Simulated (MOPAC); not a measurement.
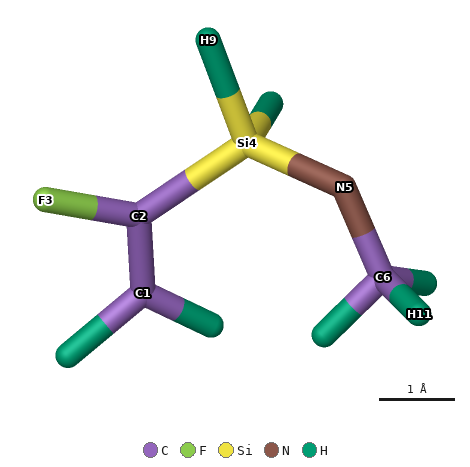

*The starting structure (stick view, seen at a tilt; atoms are numbered from 1 in the order of the input).*

C3H7FNSi (charge −1): geometry relaxation

C3H7FNSi, charge −1, SMILES C=C(F)[SiH2][N-]C, computed with PM7, closed shell, dispersion built in, COSMO solvent thf (MOPAC 23.2.5).

The run did not end well. The atoms were displaced at random from an optimised geometry.

Log:
```
MOPAC v23.2.5
PM7 CALCULATION RESULTS

 *  PM7        - The PM7 Hamiltonian to be used
 *
 *
 *
 *                 CHARGE ON SYSTEM = -1
 *
 *
 *
 *  EPS=7.43   - USE COSMO IMPLICIT SOLVATION MODEL
 *  THREADS=1  - MULTI-THREADING NOT USED
 *  CYCLES=    - DO A MAXIMUM OF 2 STEPS
 *  ITRY=      - DO A MAXIMUM OF    94 ITERATIONS FOR SCF
 *  AUX        - OUTPUT AUXILIARY INFORMATION
 *  BONDS      - FINAL BOND-ORDER MATRIX TO BE PRINTED
 *  MULLIK     - THE MULLIKEN ANALYSIS TO BE PERFORMED
PM7 MULLIK ITRY=94 MULLIK EPS=7.43 BONDS CHARGE=-1 CYCLES=2 AUX(PRECISION=6) T=10M THREADS=1

 C=C(F)[SiH2][N-]C
  ATOM    CHEMICAL      BOND LENGTH      BOND ANGLE     TWIST ANGLE
 NUMBER    SYMBOL       (ANGSTROMS)      (DEGREES)       (DEGREES)
   (I)                     NA:I           NB:NA:I       NC:NB:NA:I       NA    NB    NC
     1       C          0.00000000       0.0000000       0.0000000        0     0     0
     2       C          1.20740600  *    0.0000000       0.0000000        1     0     0
     3       F          1.40540600  *  113.1824900  *    0.0000000        2     1     0
     4      Si          1.84635000  *  125.0222800  *  161.9482100  *     2     1     3
     5       N          1.68764300  *  126.2180000  *  -52.1032900  *     4     2     1
     6       C          1.35792500  *  119.8228200  *   40.8396300  *     5     4     2
     7       H          1.31602900  *  121.1992000  *   -3.5340100  *     1     2     3
     8       H          1.12275900  *  126.3587800  * -174.2218600  *     1     2     3
     9       H          1.63898200  *  108.4407700  *  173.2107800  *     4     5     6
    10       H          1.66940200  *  100.7077900  * -123.5879900  *     4     9     5
    11       H          1.13539400  *  112.2412900  * -152.7799800  *     6     5     4
    12       H          1.11466200  *   97.1279800  * -117.6575300  *     6    11     5
    13       H          0.95593700  *  103.7682600  *  113.4295400  *     6    12    11

          CARTESIAN COORDINATES

    NO.       ATOM           X           Y           Z

     1         C          0.0000      0.0000      0.0000
     2         C          1.2074      0.0000      0.0000
     3         F          1.7607      1.2919      0.0000
     4        Si          2.2670     -1.4376      0.4685
     5         N          2.1544     -2.3374      1.8919
     6         C          0.9339     -2.6637      2.3898
     7         H         -0.6817      1.1236      0.0694
     8         H         -0.6656     -0.8996      0.0910
     9         H          3.8405     -1.0500      0.2233
    10         H          1.9149     -2.2244     -0.9611
    11         H          0.9533     -2.8061      3.5160
    12         H          0.2258     -1.8030      2.3714
    13         H          0.4456     -3.3691      1.9681

           Empirical Formula: C3 H7 N F Si  =    13 atoms

      MOLECULAR POINT GROUP   :   C1

      RHF CALCULATION, NO. OF DOUBLY OCCUPIED LEVELS = 18

          Geometry optimization using EF

          DIAGONAL MATRIX USED AS START HESSIAN
```

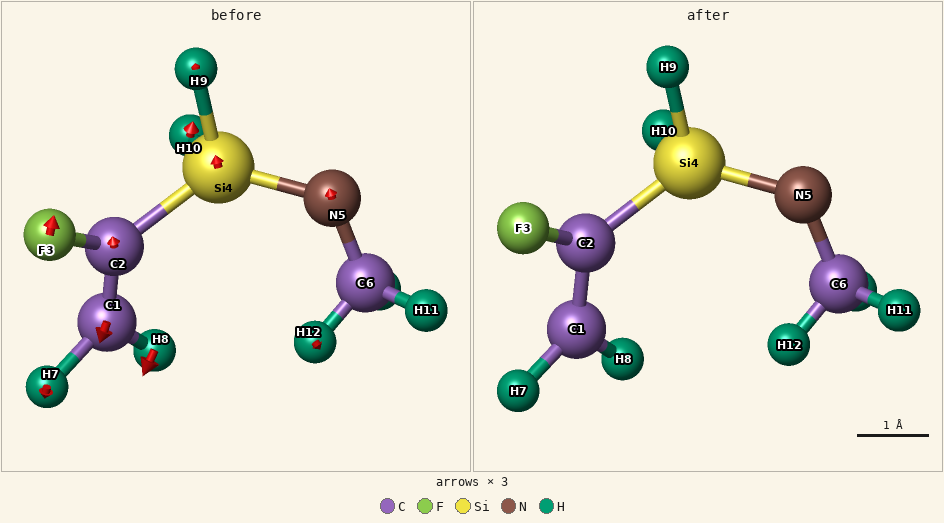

*Before (left) and after (right) the relaxation, at one scale (ball-and-stick view, seen at a tilt). The red arrows give the displacements, magnified 3 times.*

The relaxation stopped without meeting its thresholds, so the last structure isn't shown to be converged. After 1 geometry step the energy has fallen by 2.115 eV. The largest move after the best rigid fit is that of H8, 0.14 Å. Largest moves by element: H 0.14 Å, C 0.11 Å, F 0.10 Å, Si 0.06 Å, N 0.05 Å. Among the contacts that change: C1–C2 1.207 → 1.365 Å, N5–C6 1.358 → 1.429 Å, C6–H13 0.956 → 1.011 Å, C1–H7 1.316 → 1.267 Å. (Atoms are counted from 1 in the order of the input.)

```
 CYCLE:     1 TIME:   0.020 TIME LEFT: 10.00M  GRAD.:   378.113 HEAT: -37.06918
 CYCLE:     2 TIME:   0.008 TIME LEFT: 10.00M  GRAD.:   161.200 HEAT: -85.84739

          EXCESS NUMBER OF OPTIMIZATION CYCLES

          CURRENT VALUE OF GRADIENT NORM =   80.427968

          CURRENT VALUE OF GEOMETRY

 PM7 MULLIK ITRY=94 MULLIK EPS=7.43 BONDS CHARGE=-1 CYCLES=2 AUX(PRECISION=6) T=10M THREADS=1

 C=C(F)[SiH2][N-]C
  C     0.00000000 +0    0.0000000 +0    0.0000000 +0     0     0     0
  C     1.34953300 +1    0.0000000 +0    0.0000000 +0     1     0     0
  F     1.32267344 +1  115.3162866 +1    0.0000000 +0     2     1     0
 Si     1.84431043 +1  127.6067754 +1  164.4372004 +1     2     1     3
  N     1.69307362 +1  122.7437805 +1  -52.3443010 +1     4     2     1
  C     1.48147036 +1  121.0215566 +1   44.5824552 +1     5     4     2
  H     1.15576143 +1  121.5875087 +1   -1.2287764 +1     1     2     3
  H     1.07988970 +1  127.0323760 +1 -175.7438715 +1     1     2     3
  H     1.53864278 +1  108.1686759 +1  170.7050984 +1     4     5     6
  H     1.56986821 +1  100.7607469 +1 -121.4235372 +1     4     9     5
  H     1.12165452 +1  110.0818996 +1 -153.4718539 +1     6     5     4
  H     1.13013094 +1   97.6549244 +1 -122.4107034 +1     6    11     5
  H     1.09116777 +1  105.3508357 +1  112.3456397 +1     6    12    11

 *                                                                            *
 *     Error and normal termination messages reported in this calculation     *
 *                                                                            *
 * EXCESS NUMBER OF OPTIMIZATION CYCLES                                       *
 * JOB ENDED NORMALLY                                                         *
 *                                                                            *

 TOTAL JOB TIME:             0.04 SECONDS

 == MOPAC DONE ==
```

Trajectory as extended XYZ (Å, eV, eV/Å), 2 frames, from step=0 to step=1:
```
13
Properties=species:S:1:pos:R:3 step=0 energy=-1.60747
C     0.0000    0.0000    0.0000
C     1.2074    0.0000    0.0000
F     1.7607    1.2919    0.0000
Si    2.2670   -1.4376    0.4685
N     2.1544   -2.3374    1.8919
C     0.9339   -2.6637    2.3898
H    -0.6817    1.1236    0.0694
H    -0.6656   -0.8996    0.0910
H     3.8405   -1.0500    0.2233
H     1.9149   -2.2244   -0.9611
H     0.9533   -2.8061    3.5160
H     0.2258   -1.8030    2.3714
H     0.4456   -3.3691    1.9681
13
Properties=species:S:1:pos:R:3 step=1 energy=-3.72269
C     0.0000    0.0000    0.0000
C     1.3653    0.0000    0.0000
F     1.9345    1.2620    0.0000
Si    2.4507   -1.4261    0.4549
N     2.3393   -2.3235    1.8854
C     1.0620   -2.6919    2.4106
H    -0.6635    1.0782    0.0599
H    -0.6681   -0.8854    0.0859
H     3.9880   -1.0151    0.2333
H     2.1437   -2.2213   -0.9436
H     1.0979   -2.8271    3.5352
H     0.3171   -1.8503    2.3964
H     0.5689   -3.4637    1.9817
```

This output came from the following input.

Input file (input.mop):
```
PM7 MULLIK ITRY=94 MULLIK EPS=7.43 BONDS CHARGE=-1 CYCLES=2 AUX(PRECISION=6) T=10M THREADS=1

C=C(F)[SiH2][N-]C
C     0.000000  0    0.000000  0    0.000000  0   0   0   0
C     1.207406  1    0.000000  0    0.000000  0   1   0   0
F     1.405406  1  113.182490  1    0.000000  0   2   1   0
Si    1.846350  1  125.022280  1  161.948210  1   2   1   3
N     1.687643  1  126.218000  1  -52.103290  1   4   2   1
C     1.357925  1  119.822820  1   40.839630  1   5   4   2
H     1.316029  1  121.199200  1   -3.534010  1   1   2   3
H     1.122759  1  126.358780  1 -174.221860  1   1   2   3
H     1.638982  1  108.440770  1  173.210780  1   4   5   6
H     1.669402  1  100.707790  1 -123.587990  1   4   9   5
H     1.135394  1  112.241290  1 -152.779980  1   6   5   4
H     1.114662  1   97.127980  1 -117.657530  1   6  11   5
H     0.955937  1  103.768260  1  113.429540  1   6  12  11
```

Run as:
```bash
mopac input.mop
```

Outcome:

- outcome: not converged
- basis functions: 36
- hardware: 1 thread of Arm Neoverse N1, 98 GiB of memory available, shared host
- peak memory: 0.073 GiB

Some settings of this run were drawn to be unusual or wrong. The run did not converge. Its last values are not results. Notes on the run: EXCESS NUMBER OF OPTIMIZATION CYCLES.
